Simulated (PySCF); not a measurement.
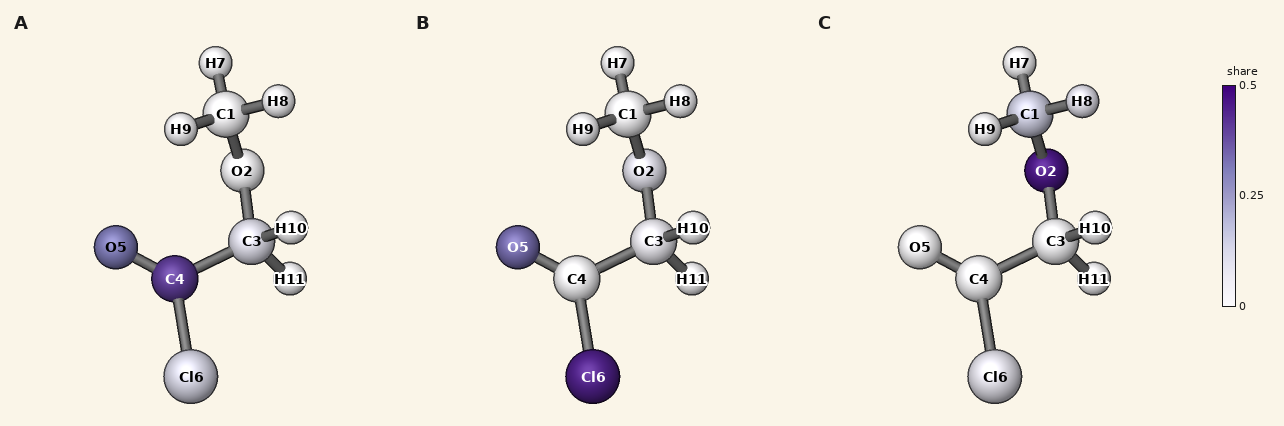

Each panel colours the atoms by their Löwdin share in one orbital (up to four of the largest shares; other atoms are shown as zero). Geometry: a distorted geometry made from a computed GFN2-xTB structure, not a minimum. Method: B3LYP/def2-SVPD (PySCF 2.14.0).

**The panels show the HOMO−1, HOMO, LUMO, in some order. Which is which?**

A: LUMO, −2.10 eV; C4 0.40, O5 0.31, Cl6 0.11, C3 0.09
B: HOMO−1, −8.95 eV; Cl6 0.45, O5 0.33, O2 0.08, C3 0.04
C: HOMO, −7.85 eV; O2 0.46, C1 0.14, H8 0.08, Cl6 0.07

Cost: the TDDFT B3LYP/def2-SVPD run behind this (11 atoms in its input) took 52 s (wall time) on one thread (processor not recorded).
